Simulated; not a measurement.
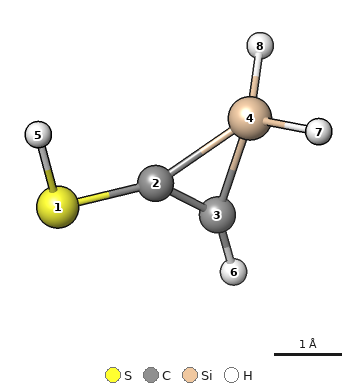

This is the input geometry for a relaxation of C2H4SSi (coarse preliminary run). A ball-and-stick model, seen at a tilt.

The start comes from a force field.

Level of theory: RKS PBE-D4/def2-SVP.

Input
```yaml
crystal:
  periodic: [false, false, false]
  atoms:
    - {symbol: S, position_ang: [-0.547200, 2.080800, 0.178300]}
    - {symbol: C, position_ang: [-0.091300, 0.566400, 0.201200]}
    - {symbol: C, position_ang: [0.523300, -0.249100, 0.968500]}
    - {symbol: Si, position_ang: [0.098500, -0.973000, -0.566200]}
    - {symbol: H, position_ang: [-1.191400, 2.134600, -1.051800]}
    - {symbol: H, position_ang: [1.042700, -0.297700, 1.927000]}
    - {symbol: H, position_ang: [1.228600, -1.318500, -1.397000]}
    - {symbol: H, position_ang: [-0.971100, -2.000500, -0.315800]}
basis:
  gaussian: {orbitals: def2-SVP}
hamiltonian: {xc: pbe, dispersion: d4}
relax: {f_tol: 0.03, max_steps: 200}
```

**Where does the relaxation end?**

Over 4 accepted moves (5 points after the start) the energy falls by 103.2 kJ/mol. Largest force component: 5.6 eV/Å at the start, 0.023 eV/Å at the end. The line search rejected the trial step at point 3 of the run, counted from 0. The atom that moves furthest after the best rigid fit is H8 (0.23 Å). By element the largest moves are H 0.23 Å, Si 0.20 Å, S 0.15 Å, C 0.12 Å. Near-neighbour distances that change, for instance: S1–C2 1.582 → 1.737 Å, C2–Si4 1.731 → 1.845 Å, C3–Si4 1.749 → 1.828 Å, C2–C3 1.277 → 1.354 Å. Bond angles that change, for instance: C3–Si4–H8 108.0° → 122.3°, H7–Si4–H8 119.3° → 111.3°, C3–Si4–H7 114.4° → 122.3°.

The structure at the end:

```xyz
8

S    -0.6154    2.2170    0.1956
C    -0.0683    0.5682    0.2045
C     0.6036   -0.2363    1.0623
Si    0.1533   -1.1367   -0.4638
H    -1.1843    2.1958   -1.0429
H     1.0554   -0.1536    2.0614
H     1.1464   -1.4128   -1.5555
H    -0.9986   -2.0987   -0.5173
```

After the run, drawn alike:

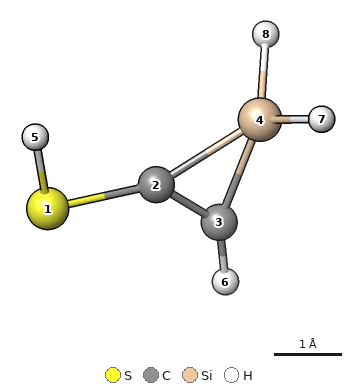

A run of the calculation behind this (8 atoms in its input) took 17 s on 2 threads of Intel Xeon at 2.5 GHz. Command: `dft run in.yaml --threads 2 --pin off --events-out ev --progress --plain --max-ram 4352MiB`. The host was shared with other jobs. The program was a development build.
